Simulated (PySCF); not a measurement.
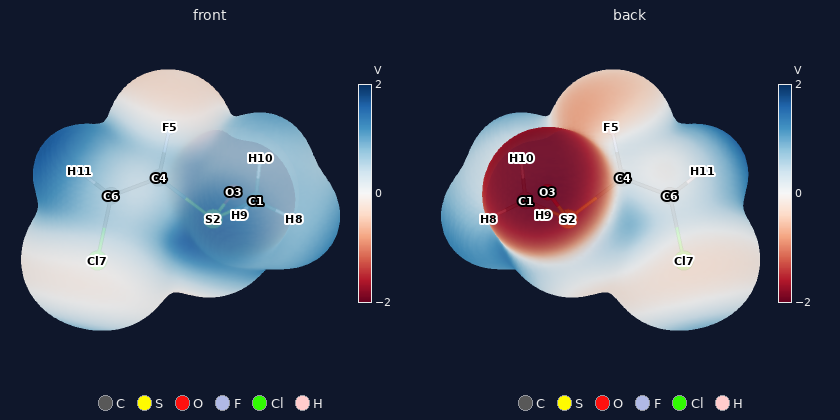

C3H4ClFOS. The electrostatic potential painted on the density surface at 0.002 e/bohr³, seen from the front and from behind; red is negative and blue positive.

Geometry: GFN2-xTB.

Computed with PBE0/pcSseg-1, SCF density, gas phase, non-relativistic in PySCF 2.14.0.

```xyz
11

C    -1.6020    0.5506    0.5341
S    -0.5673   -0.0012   -0.8909
O    -1.1708   -1.2322   -1.3734
C     0.8284   -0.5146    0.2193
F     0.5168   -1.4469    1.1289
C     2.0677   -0.0598    0.1146
Cl    2.4599    1.1306   -1.0454
H    -2.5612    0.8624    0.1339
H    -1.1065    1.3849    1.0170
H    -1.7432   -0.2781    1.2199
H     2.8836   -0.3929    0.7400
```

Which sites attract a positive test charge, and which a negative one?

Answer. A positive charge is drawn to the negative regions and a negative charge to the positive ones. The most negative region (about −1.9 V) lies over O3, the most positive (about +1.6 V) over S2 and H11. Cl7 shows a σ-hole: about +0.8 V at the tip opposite its bond, against about 0.0 V on its flanks. O3 is a likely acceptor of a hydrogen bond.

How polar is the molecule by this calculation?

Answer. Its dipole moment is 3.49 D.

The PBE0/pcSseg-1 NMR shielding run behind this (11 atoms in its input) needed 29 s on one thread of Intel Xeon Platinum 8488C, with a peak memory of 0.71 GiB. The host was shared with other jobs.
